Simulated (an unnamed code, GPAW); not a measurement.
# Dielectric function and optical constants of SrHg2N2 (model structure)

Aim: the dielectric function of SrHg2N2 (model structure), and the optical constants that follow from it. The cell was made here by substitution or stacking, whether or not such a phase is known. It was built so: All Cd replaced by Hg and P replaced by N in the P-3m1 structure of SrCd2P2. The cell is first relaxed with the unnamed code.

Main program and level: GPAW 26.7.0; DFT, PBE, plane-wave PAW (GPAW data sets), scalar-relativistic, RPA, optical limit.

## Step 1: Starting point

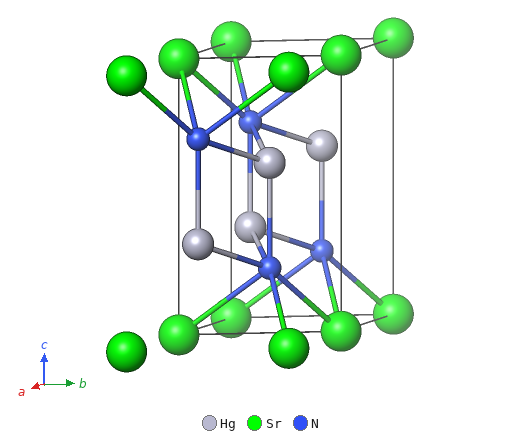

The cell as given, slightly off an axis (mercury light grey, strontium green, nitrogen blue). 2×1×1 cells are drawn. Bonds to atoms that aren't drawn are left out. Some periodic images of atoms are drawn too.

## Step 2: Relaxation

Spectra hang on bond lengths, so the cell is first brought to its minimum.

This step: DFT, PBE, plane-wave PAW, default files, scalar-relativistic, relaxation (unnamed code).

File input.yaml:

```yaml
crystal:
  lattice:
    - [3.8191165968, 0.0, 0.0]
    - [-1.9095582984, 3.3074519928, 0.0]
    - [0.0, 0.0, 6.40519757]
  atoms:
    - { symbol: Hg, position: [0.6666666667, 0.3333333333, 0.36512872] }
    - { symbol: Hg, position: [0.3333333333, 0.6666666667, 0.63487128] }
    - { symbol: Sr, position: [0.0, 0.0, 0.0] }
    - { symbol: "N", position: [0.3333333333, 0.6666666667, 0.25432521] }
    - { symbol: "N", position: [0.6666666667, 0.3333333333, 0.74567479] }
kpoints:
  mp_grid: { grid: [7, 7, 4] }
scf:
  occupations: { method: fermi_dirac, width: 0.05 }
hamiltonian:
  xc: pbe
output:
  forces: true
  stress: true
relax:
  f_tol: 0.02
  max_steps: 50
  cell: {}
```

On the command line:

```
$ dft run input.yaml --threads 1 --pin off --max-ram 4096MiB --backend cpu --events-out ev --progress --plain --runs-dir out
```

Numbers of over 12 decimals in the logs are rounded to 6 here.

What it wrote:

```text
Engine: dft, aarch64-unknown-linux-gnu
Pseudopotentials: kind: paw
Pseudopotential: Hg, paw, valence charge 20, recommended cutoff 420 eV (normal), Hg.paw
Pseudopotential: Sr, paw, valence charge 10, recommended cutoff 420 eV (normal), Sr.paw
Pseudopotential: N, paw, valence charge 5, recommended cutoff 420 eV (normal), N.paw
Functional definition: PBE
  parameter kappa = 0.804
  parameter beta = 0.066725
  exchange = pbe_x(kappa = kappa, mu = beta*pi^2/3)
  correlation = pbe_c(beta = beta)
Crystal: 5 atoms, lattice volume = 80.908 Å³
Basis set: ecut = 420 eV, 1581 PW (Γ), exchange–correlation on 54×54×90 points (8 copies of the dense FFT grid, shifted against one another)
Bands: 36, of which v1, the nominal top of the filled ones, is band 30 counted from 1 (29 counted from 0)
Symmetry: 12 space group operations
Space group: P-3m1 (ITA 164), of the structure as read, at distance tolerance 4.3e-5 Å
k-points: 28 of 196
Non-local potential: Hg, projectors of the file, l = 0: 3, l = 1: 2, l = 2: 2, l = 3: 1
Non-local potential: Sr, projectors of the file, l = 0: 3, l = 1: 2, l = 2: 2
Non-local potential: N, projectors of the file, l = 0: 2, l = 1: 2, l = 2: 1
PAW form: soft (Blöchl's): semilocal exchange-correlation on the pseudo side does not see the compensation charge
PAW one-centre angular grid: Hg, 590 points (default); XC on 64 Gauss nodes
PAW one-centre angular grid: Sr, 110 points (default); XC on 64 Gauss nodes
PAW one-centre angular grid: N, 110 points (default); XC on 64 Gauss nodes
Initial density: superposition of atomic densities (neutral atoms: chi_scale 0, normalization atom), corrected by the library's trained network
Initial wavefunctions: pseudopotential atomic-orbital guess
Functional: x = pbe(κ = 0.804, μ = 0.219515), c = pbe(β = 0.066725)
SCF iter   1: F=—  HF=-31936.464615 eV  |F-HF|=—  |Δ(HF+E_count)|=         —  Δρ=2.84e-3  dr2=1.13e-2  ethr=1.77e-3  ⟨swp⟩=7.6  Hψ=4613  notcnv=0  defer=1
preconditioner: auto → Kerker (q_TF=auto, 2.596 Å⁻¹)  [metal: Δε(μ)=0.121 eV  Ē_g=11.705 eV  σ=0.050 eV  W_gap=0.46  n_scr=22 (ndim 8)  ℏωp=26.8 eV  f_vac=0.005  D(μ)=0.33/eV (n_scr^D=0)]
SCF iter   2: F=—  HF=-31936.468317 eV  |F-HF|=—  |Δ(HF+E_count)|=   3.70e-3  Δρ=1.21e-3  dr2=1.26e-3  ethr=1.89e-5  ⟨swp⟩=2.0  Hψ=1604  notcnv=0  defer=7
SCF iter   3: F=—  HF=-31936.468360 eV  |F-HF|=—  |Δ(HF+E_count)|=   4.27e-5  Δρ=5.26e-4  dr2=3.46e-4  ethr=2.11e-6  ⟨swp⟩=2.5  Hψ=1475  notcnv=0  defer=7
SCF iter   4: F=—  HF=-31936.468327 eV  |F-HF|=—  |Δ(HF+E_count)|=   3.26e-5  Δρ=1.61e-4  dr2=3.99e-5  ethr=5.77e-7  ⟨swp⟩=2.5  Hψ=1469  notcnv=0  defer=7
SCF iter   5: F=—  HF=-31936.468315 eV  |F-HF|=—  |Δ(HF+E_count)|=   1.23e-5  Δρ=4.41e-5  dr2=1.87e-6  ethr=6.65e-8  ⟨swp⟩=2.3  Hψ=1440  notcnv=0  defer=7
SCF iter   6: F=—  HF=-31936.468317 eV  |F-HF|=—  |Δ(HF+E_count)|=   2.15e-6  Δρ=1.08e-5  dr2=1.76e-7  ethr=3.12e-9  ⟨swp⟩=2.0  Hψ=1449  notcnv=0  defer=7
SCF iter   7: F=-31936.468317 eV  HF=-31936.468317 eV  |F-HF|=7.39e-8  |Δ(HF+E_count)|=   1.34e-7  Δρ=5.97e-6  dr2=8.96e-8  ethr=1.67e-10  ⟨swp⟩=5.0  Hψ=3606  notcnv=0
SCF 1 converged in 7 iterations: F = -31936.468317 eV  dr2 = 8.96e-8
  greatest PAW one-centre occupation: 1.000 electrons in one spin orbital (limit 2), on the Hg atom at site 1 (counted from 0), in its partial waves of l = 0
relax step   1: F+E_penalty+E_count = -31936.46831701 eV  Δ(F+E_penalty+E_count) = +0.000e0 eV  max|allowed force component| = 1.364e0 eV/Å  Δτ_max = 0.0000 Å  P = +13.065 GPa  Ω = 80.908 Å³  (7 SCF iters, dr2 threshold 1.00e-7 eV, accepted)
Crystal: 5 atoms, lattice volume = 91.739 Å³
Basis set: ecut = 420 eV, 1787 PW (Γ), exchange–correlation on 54×54×90 points (8 copies of the dense FFT grid, shifted against one another)
Initial density: handed on by an earlier stage of this run
Initial wavefunctions: those handed on with the density
iter 1 solved again at ethr=2.19e-3 eV; its pass at ethr=3.10e-3 eV (dr2=1.31e0 eV) is discarded
SCF iter   1: F=—  HF=-31937.231857 eV  |F-HF|=—  |Δ(HF+E_count)|=         —  Δρ=2.63e-2  dr2=1.33e0  ethr=2.19e-3  ⟨swp⟩=1.0  Hψ=5710  notcnv=0
preconditioner: auto → Kerker (q_TF=auto, 2.542 Å⁻¹)  [metal: Δε(μ)=0.106 eV  Ē_g=11.187 eV  σ=0.050 eV  W_gap=0.45  n_scr=22 (ndim 8)  ℏωp=25.1 eV  f_vac=0.025  D(μ)=0.41/eV (n_scr^D=0)]
SCF iter   2: F=—  HF=-31937.030351 eV  |F-HF|=—  |Δ(HF+E_count)|=   2.02e-1  Δρ=9.21e-3  dr2=3.24e-1  ethr=2.19e-3  ⟨swp⟩=2.0  Hψ=1294  notcnv=0
SCF iter   3: F=—  HF=-31936.987840 eV  |F-HF|=—  |Δ(HF+E_count)|=   4.25e-2  Δρ=4.78e-3  dr2=1.39e-1  ethr=5.40e-4  ⟨swp⟩=1.6  Hψ=1261  notcnv=0  defer=6
SCF iter   4: F=—  HF=-31936.957682 eV  |F-HF|=—  |Δ(HF+E_count)|=   3.02e-2  Δρ=1.87e-3  dr2=1.19e-2  ethr=2.32e-4  ⟨swp⟩=2.6  Hψ=1318  notcnv=0  defer=26
SCF iter   5: F=—  HF=-31936.955672 eV  |F-HF|=—  |Δ(HF+E_count)|=   2.01e-3  Δρ=7.47e-4  dr2=7.19e-4  ethr=1.98e-5  ⟨swp⟩=2.4  Hψ=1450  notcnv=0  defer=26
SCF iter   6: F=—  HF=-31936.955895 eV  |F-HF|=—  |Δ(HF+E_count)|=   2.23e-4  Δρ=2.47e-4  dr2=9.08e-5  ethr=1.20e-6  ⟨swp⟩=2.1  Hψ=1435  notcnv=0  defer=26
SCF iter   7: F=—  HF=-31936.955937 eV  |F-HF|=—  |Δ(HF+E_count)|=   4.17e-5  Δρ=9.54e-5  dr2=1.26e-5  ethr=1.51e-7  ⟨swp⟩=2.0  Hψ=1484  notcnv=0  defer=29
SCF iter   8: F=—  HF=-31936.955947 eV  |F-HF|=—  |Δ(HF+E_count)|=   9.57e-6  Δρ=3.59e-5  dr2=1.77e-6  ethr=2.10e-8  ⟨swp⟩=2.0  Hψ=1423  notcnv=0  defer=29
SCF iter   9: F=-31936.955947 eV  HF=-31936.955947 eV  |F-HF|=1.62e-8  |Δ(HF+E_count)|=   7.73e-7  Δρ=1.09e-5  dr2=1.65e-7  ethr=8.33e-10  ⟨swp⟩=4.9  Hψ=3521  notcnv=0
SCF 2 converged in 9 iterations: F = -31936.955947 eV  dr2 = 1.65e-7
relax step   2: F+E_penalty+E_count = -31936.95594746 eV  Δ(F+E_penalty+E_count) = -4.876e-1 eV  max|allowed force component| = 1.890e-1 eV/Å  Δτ_max = 0.1262 Å  P = -2.386 GPa  Ω = 91.739 Å³  energy of the carried Pulay correction = -1.611e-2 eV  (9 SCF iters, dr2 threshold 5.00e-7 eV, accepted)
Crystal: 5 atoms, lattice volume = 89.444 Å³
Basis set: ecut = 420 eV, 1763 PW (Γ), exchange–correlation on 54×54×90 points (8 copies of the dense FFT grid, shifted against one another)
iter 1 solved again at ethr=2.05e-5 eV; its pass at ethr=3.10e-3 eV (dr2=1.23e-2 eV) is discarded
SCF iter   1: F=—  HF=-31937.029718 eV  |F-HF|=—  |Δ(HF+E_count)|=         —  Δρ=3.60e-3  dr2=1.26e-2  ethr=2.05e-5  ⟨swp⟩=2.4  Hψ=5709  notcnv=0
preconditioner: auto → LDOS  [metal: Δε(μ)=0.071 eV  Ē_g=11.079 eV  σ=0.050 eV  W_gap=0.34  n_scr=22 (ndim 8)  ℏωp=25.4 eV  f_vac=0.015  D(μ)=0.48/eV (n_scr^D=2)  β→1.0]
SCF iter   2: F=—  HF=-31937.032199 eV  |F-HF|=—  |Δ(HF+E_count)|=   2.48e-3  Δρ=2.17e-3  dr2=2.14e-2  ethr=2.05e-5  ⟨swp⟩=2.8  Hψ=1823  notcnv=0
SCF iter   3: F=—  HF=-31937.027853 eV  |F-HF|=—  |Δ(HF+E_count)|=   4.35e-3  Δρ=7.80e-4  dr2=2.32e-3  ethr=2.05e-5  ⟨swp⟩=2.3  Hψ=1637  notcnv=0
SCF iter   4: F=—  HF=-31937.027333 eV  |F-HF|=—  |Δ(HF+E_count)|=   5.20e-4  Δρ=1.80e-4  dr2=3.22e-5  ethr=3.87e-6  ⟨swp⟩=2.0  Hψ=1659  notcnv=0  defer=1
SCF iter   5: F=—  HF=-31937.027373 eV  |F-HF|=—  |Δ(HF+E_count)|=   3.97e-5  Δρ=4.49e-5  dr2=1.40e-6  ethr=5.36e-8  ⟨swp⟩=2.0  Hψ=1435  notcnv=0  defer=1
SCF iter   6: F=-31937.027373 eV  HF=-31937.027373 eV  |F-HF|=1.97e-8  |Δ(HF+E_count)|=   5.05e-7  Δρ=1.43e-5  dr2=1.51e-7  ethr=8.33e-10  ⟨swp⟩=5.0  Hψ=3616  notcnv=0
SCF 3 converged in 6 iterations: F = -31937.027373 eV  dr2 = 1.51e-7
relax step   3: F+E_penalty+E_count = -31937.02737299 eV  Δ(F+E_penalty+E_count) = -7.143e-2 eV  max|allowed force component| = 7.802e-2 eV/Å  Δτ_max = 0.0422 Å  P = -0.547 GPa  Ω = 89.444 Å³  energy of the carried Pulay correction = -1.287e-2 eV  (6 SCF iters, dr2 threshold 5.00e-7 eV, accepted)
[... from here on, the SCF cycles and remarks between the steps are left out ...]
relax step   4: F+E_penalty+E_count = -31937.04307254 eV  Δ(F+E_penalty+E_count) = -1.570e-2 eV  max|allowed force component| = 1.235e-1 eV/Å  Δτ_max = 0.0226 Å  P = -1.500 GPa  Ω = 90.511 Å³  energy of the carried Pulay correction = -1.439e-2 eV  (6 SCF iters, dr2 threshold 5.00e-7 eV, accepted)
relax step   5: F+E_penalty+E_count = -31937.05377656 eV  Δ(F+E_penalty+E_count) = -1.070e-2 eV  max|allowed force component| = 1.031e-1 eV/Å  Δτ_max = 0.0332 Å  P = +0.001 GPa  Ω = 88.800 Å³  energy of the carried Pulay correction = -1.194e-2 eV  (6 SCF iters, dr2 threshold 5.00e-7 eV, accepted)
relax step   6: F+E_penalty+E_count = -31937.05642058 eV  Δ(F+E_penalty+E_count) = -2.644e-3 eV  max|allowed force component| = 1.911e-2 eV/Å  Δτ_max = 0.0187 Å  P = +0.031 GPa  Ω = 88.924 Å³  energy of the carried Pulay correction = -1.212e-2 eV  (5 SCF iters, dr2 threshold 5.00e-7 eV, accepted)
relax step   7: F+E_penalty+E_count = -31937.05643882 eV  Δ(F+E_penalty+E_count) = -1.824e-5 eV  max|allowed force component| = 4.269e-3 eV/Å  Δτ_max = 0.0032 Å  P = +0.012 GPa  Ω = 88.981 Å³  energy of the carried Pulay correction = -1.220e-2 eV  (6 SCF iters, dr2 threshold 1.03e-8 eV, accepted)
relax step   8: F+E_penalty+E_count = -31937.07744348 eV  Δ(F+E_penalty+E_count) = -2.100e-2 eV  max|allowed force component| = 5.259e-3 eV/Å  Δτ_max = 0.0000 Å  P = +0.296 GPa  Ω = 88.981 Å³  stress off target by 4.97e-1 GPa  SCF on the basis re-selected at this cell (its energy is not comparable with the rows above)  (7 SCF iters)
relax step   9: F+E_penalty+E_count = -31937.07763344 eV  Δ(F+E_penalty+E_count) = -1.900e-4 eV  max|allowed force component| = 1.511e-3 eV/Å  Δτ_max = 0.0038 Å  P = +0.038 GPa  Ω = 89.330 Å³  energy of the carried Pulay correction = -5.190e-4 eV  (5 SCF iters, dr2 threshold 5.00e-7 eV, accepted)
relax step  10: F+E_penalty+E_count = -31937.07756949 eV  Δ(F+E_penalty+E_count) = +6.395e-5 eV  max|allowed force component| = 2.367e-4 eV/Å  Δτ_max = 0.0006 Å  P = -0.001 GPa  Ω = 89.381 Å³  energy of the carried Pulay correction = -5.950e-4 eV  (5 SCF iters, dr2 threshold 9.56e-9 eV, accepted)
iter 1 solved again at ethr=2.78e-6 eV; its pass at ethr=3.10e-3 eV (dr2=1.67e-3 eV) is discarded
SCF iter   1: F=—  HF=-31937.078033 eV  |F-HF|=—  |Δ(HF+E_count)|=         —  Δρ=1.20e-4  dr2=3.51e-7  ethr=2.78e-6  ⟨swp⟩=3.0  Hψ=6983  notcnv=0
eigensolver tolerance schedule: the retry pair's looser diagonalisation over-reported the residual by 4760.19 of it (diagonalisation noise at an unbounded share of the residual, at the tolerance the schedule requests for it); recorded, not acted on — ethr = c·dr2/N_el stays at c = 1.0e-1
preconditioner: auto → LDOS  [metal: Δε(μ)=0.028 eV  Ē_g=11.091 eV  σ=0.050 eV  W_gap=0.14  n_scr=22 (ndim 8)  ℏωp=25.5 eV  f_vac=0.011  D(μ)=0.50/eV (n_scr^D=2)  β→1.0]
SCF iter   2: F=—  HF=-31937.078183 eV  |F-HF|=—  |Δ(HF+E_count)|=   1.50e-4  Δρ=1.18e-5  dr2=1.41e-7  ethr=5.85e-10  ⟨swp⟩=3.2  Hψ=2512  notcnv=0
SCF iter   3: F=—  HF=-31937.078183 eV  |F-HF|=—  |Δ(HF+E_count)|=   4.60e-8  Δρ=9.30e-6  dr2=1.01e-7  ethr=2.36e-10  ⟨swp⟩=2.1  Hψ=1519  notcnv=0
SCF iter   4: F=—  HF=-31937.078183 eV  |F-HF|=—  |Δ(HF+E_count)|=   1.55e-8  Δρ=3.96e-6  dr2=1.64e-8  ethr=1.68e-10  ⟨swp⟩=2.0  Hψ=1138  notcnv=0
SCF iter   5: F=—  HF=-31937.078183 eV  |F-HF|=—  |Δ(HF+E_count)|=  1.06e-10  Δρ=7.55e-7  dr2=7.78e-10  ethr=2.73e-11  ⟨swp⟩=2.0  Hψ=1144  notcnv=0
SCF iter   6: F=-31937.078183 eV  HF=-31937.078183 eV  |F-HF|=0.00e0  |Δ(HF+E_count)|=  9.82e-11  Δρ=1.62e-7  dr2=2.24e-11  ethr=1.00e-12  ⟨swp⟩=4.0  Hψ=4548  notcnv=0
SCF 11 converged in 6 iterations: F = -31937.078183 eV  dr2 = 2.24e-11
relax step  11: F+E_penalty+E_count = -31937.07818334 eV  Δ(F+E_penalty+E_count) = -6.139e-4 eV  max|allowed force component| = 3.385e-4 eV/Å  Δτ_max = 0.0000 Å  P = +0.002 GPa  Ω = 89.381 Å³  stress off target by 1.50e-2 GPa  SCF on the basis re-selected at this cell (its energy is not comparable with the rows above)  (6 SCF iters)
basis re-selected at this cell: Δ(F+E_penalty+E_count) = -6.139e-4 eV, ΔP = +0.003 GPa vs the last step (what re-selecting the basis moved, of the pressure what is left beyond the Pulay correction that the steps carried, after the strain that the cell walked since its last selection, with what the two solves' SCF thresholds leave and, on support functions, any second-order correction that the steps lacked; it is no m [...]
SCF converged after 6 iterations
Free energy (F): -31937.078183 eV
Harris-Foulkes:  -31937.078183 eV  (|F-HF|=0.00e0)
Internal energy: -31937.074124 eV  (E = F + TS)
E sigma→0 (E₀):  -31937.076154 eV
Entropy (-TS):   -0.004059 eV (-0.812 meV/atom)
Fermi energy:    11.860657 eV
--- Per-component energies (eV) ---
  E_band       = -867.860807
  E_kinetic    = 1702.975321
  E_local      = -6792.340881  (includes V_loc(G=0)·N_el)
  E_nonlocal   = 440.157517
  E_hartree    = 2787.560629
  E_xc         = -732.545332
  E_vxc        = -837.086800  (∫ρ·V_xc dr)
  E_paw        = -22835.117846  (= ΣΔE_a)
  E_vpaw       = -956.689107  (= ΣTr[D̂ρ^β])
  E_aug_tail   = 0.002028  (compensation charges beyond the density's cutoff)
  E_ewald      = -6507.765560
  E_smearing   = -0.004059  (= −TS)
  E_closure    = 0.000000  (closes the sum)
  Σ components = -31937.078183   (vs F -31937.078183, Δ=0.00e0)
--- Forces (eV/Å), atoms counted from 1 ---
  atom   1  Hg     0.00000000     0.00000000    -0.00011489
  atom   2  Hg     0.00000000    -0.00000000     0.00011489
  atom   3  Sr    -0.00000000    -0.00000000     0.00000000
  atom   4  N      0.00000000    -0.00000000     0.00033855
  atom   5  N      0.00000000     0.00000000    -0.00033855
  max |Σ_I F_I| component: 1.66e-27 eV/Å
--- Stress (GPa, compression-positive) ---
       -0.004923       0.000000       0.000000
        0.000000      -0.004923      -0.000000
        0.000000      -0.000000       0.014956
  P = ⅓ Tr σ = 0.0017 GPa (0.017 kbar)
--- Relaxed structure (9 steps of the walk, 9 accepted, 2 SCFs on fresh bases) ---
  F+E_penalty+E_count = -31937.07818334 eV   max|allowed force component| = 3.385e-4 eV/Å   (the final SCF, on the basis selected at the relaxed cell)
  cell:  # Å, volume = 89.3810 Å³
    - [3.870803, 0, 0.0]
    - [-1.935402, 3.352214, 0]
    - [0.0, 0, 6.888303]
  atoms:
    - { symbol: Hg, position: [0.666667, 0.333333, 0.345913] }
    - { symbol: Hg, position: [0.333333, 0.666667, 0.654087] }
    - { symbol: Sr, position: [0, 0, 0.0] }
    - { symbol: N, position: [0.333333, 0.666667, 0.226298] }
    - { symbol: N, position: [0.666667, 0.333333, 0.773702] }
```

It took 35 s on 1 thread of Arm Neoverse V2, shared host; peak memory 0.39 GiB.

The steps of the relaxation:

| step | energy less that of the first step (eV) | largest force component (eV/Å) | pressure (GPa) | volume (Å³) |
| --- | --- | --- | --- | --- |
| 1 | 0.0000 | 1.3644 | 13.06 | 80.91 |
| 2 | -0.4876 | 0.1890 | -2.39 | 91.74 |
| 3 | -0.5591 | 0.0780 | -0.55 | 89.44 |
| 4 | -0.5748 | 0.1235 | -1.50 | 90.51 |
| 5 | -0.5855 | 0.1031 | 0.00 | 88.80 |
| 6 | -0.5881 | 0.0191 | 0.03 | 88.92 |
| 7 | -0.5881 | 0.0043 | 0.01 | 88.98 |
| 8* | -0.6091 | 0.0053 | 0.30 | 88.98 |
| 9 | -0.6093 | 0.0015 | 0.04 | 89.33 |
| 10 | -0.6093 | 0.0002 | 0.00 | 89.38 |
| 11* | -0.6099 | 0.0003 | 0.00 | 89.38 |

Relaxation steps marked * repeat the geometry before them on a plane-wave basis chosen anew for their cell, so energy and pressure can jump there.

Forces are held to the 12 operations that the run works with; a distortion that breaks them can't arise in this run.

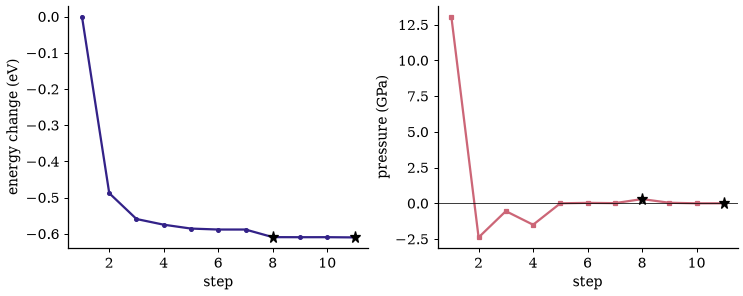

Energy and pressure along the relaxation. Stars mark steps on a basis chosen anew.

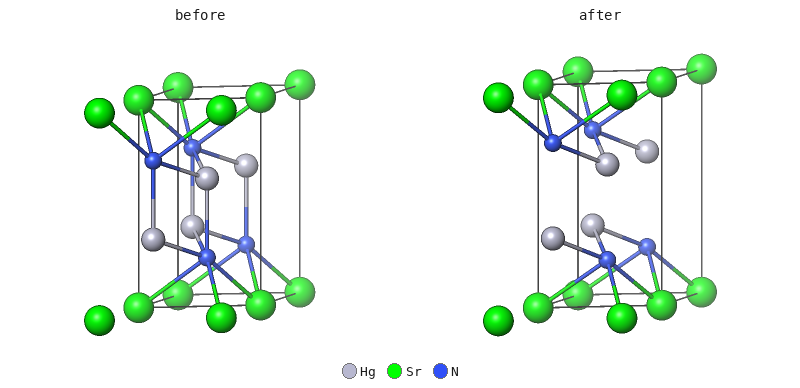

Before and after, at one scale. Bonds to atoms that aren't drawn are left out.

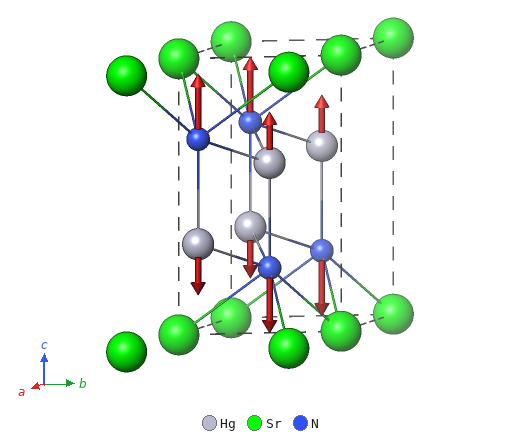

Displacements in the relaxation, exaggerated, measured against the changing cell; the longest in the cell stands for 0.19 Å. Bonds to atoms that aren't drawn are left out. 2×1×1 cells are drawn. Some periodic images of atoms are drawn too.

| conventional cell, symmetrised | before | after | change |
| --- | --- | --- | --- |
| a (Å) | 3.819 | 3.871 | +1.4 % |
| b (Å) | 3.819 | 3.871 | +1.4 % |
| c (Å) | 6.405 | 6.888 | +7.5 % |
| volume (Å³/atom) | 16.18 | 17.88 | +10.5 % |

The atoms that moved most (Å, as changes of fractional coordinates times the final cell):

| atom | dx | dy | dz | length |
| --- | --- | --- | --- | --- |
| N5 | 0.000 | 0.000 | 0.193 | 0.193 |
| N4 | 0.000 | 0.000 | -0.193 | 0.193 |
| Hg1 | 0.000 | 0.000 | -0.132 | 0.132 |
| Hg2 | 0.000 | 0.000 | 0.132 | 0.132 |

The relaxed structure:

```xyz
5
Lattice="3.8708 0.0000 0.0000 -1.9354 3.3522 0.0000 0.0000 0.0000 6.8883" Properties=species:S:1:pos:R:3 pbc="T T T"
Hg    1.9354    1.1174    2.3828
Hg    0.0000    2.2348    4.5055
Sr    0.0000    0.0000    0.0000
N     0.0000    2.2348    1.5588
N     1.9354    1.1174    5.3295
```

The relaxation ends with a largest force component of 3.4e-4 eV/Å and a pressure of 0.00 GPa.

(Continued in part 2 of 2.)

[Machine, clock and banner lines and Python warnings are left out of the logs.]

[Logs are printed without paths, hosts, clocks, repeated set-up lines and the standing remarks that a program may print on its own settings, such as how far it seeks lower states.]

[Hosts, paths, dates, database ids (printed as entryN), source tags and the programs' standing remarks are cut or masked in the printed files.]
